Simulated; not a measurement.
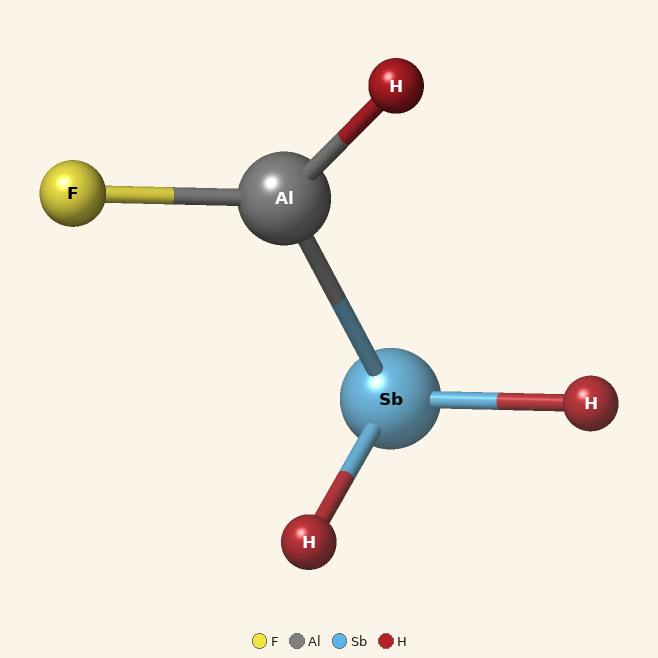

Geometry: atoms displaced at random (about 0.015 Å) from a stationary point of GFN2-xTB. Program: an electronic-structure code.

Tabulate dipole (D) at these levels: B97M-V/def2-TZVPP; CAM-B3LYP-D4/def2-TZVPP; PBE-D4/def2-TZVPP; PBE0-D4/def2-TZVPP; RHF-CCSD(T) (frozen core)/def2-TZVPP; r2SCAN-D4/def2-TZVPP; ωB97M-V/def2-TZVPP.

```
                               level  dipole (D)
                   B97M-V/def2-TZVPP        1.87
             CAM-B3LYP-D4/def2-TZVPP        1.72
                   PBE-D4/def2-TZVPP        1.70
                  PBE0-D4/def2-TZVPP        1.74
RHF-CCSD(T) (frozen core)/def2-TZVPP        1.65
                r2SCAN-D4/def2-TZVPP        1.65
                  ωB97M-V/def2-TZVPP        1.65
```

Cost: 7 timed runs behind this (inputs of 6 atoms) took 1.3 s to 2.8 min of wall time each (median 2.5 s), on 4 threads (processor not recorded). The program was a development build.
